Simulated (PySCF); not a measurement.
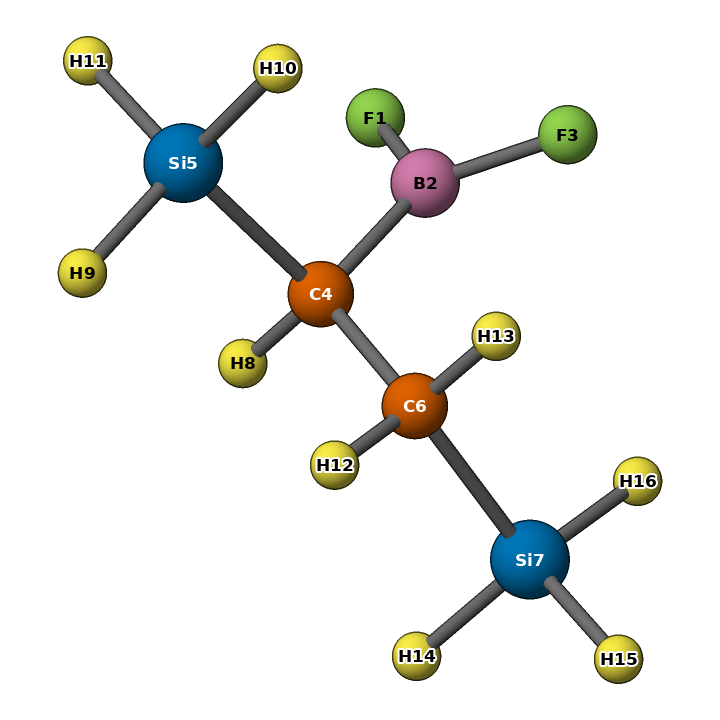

The questions are on isotropic NMR shieldings of the F atoms. Computed geometry: GFN2-xTB optimisation. No frequency run is at hand to confirm it as a minimum. Method: GIAO PBE0/pcSseg-1 NMR shielding, non-relativistic, gas phase (PySCF 2.14.0).

Give the isotropic NMR shieldings of the F atoms atom by atom.

```
atom  σ (ppm)
  F1    239.8
  F3    249.4
```

The geometry is semi-empirical. Around B, Si such bond lengths and angles can be off by a tenth of an ångström or more and by several degrees, and values that hang on the shape move with them.

Run time: the PBE0/pcSseg-1 NMR shielding run behind this (16 atoms in its input) took 30 s of wall time on one thread of Arm Neoverse V2, with a peak memory of 0.81 GiB. The host was shared with other jobs.
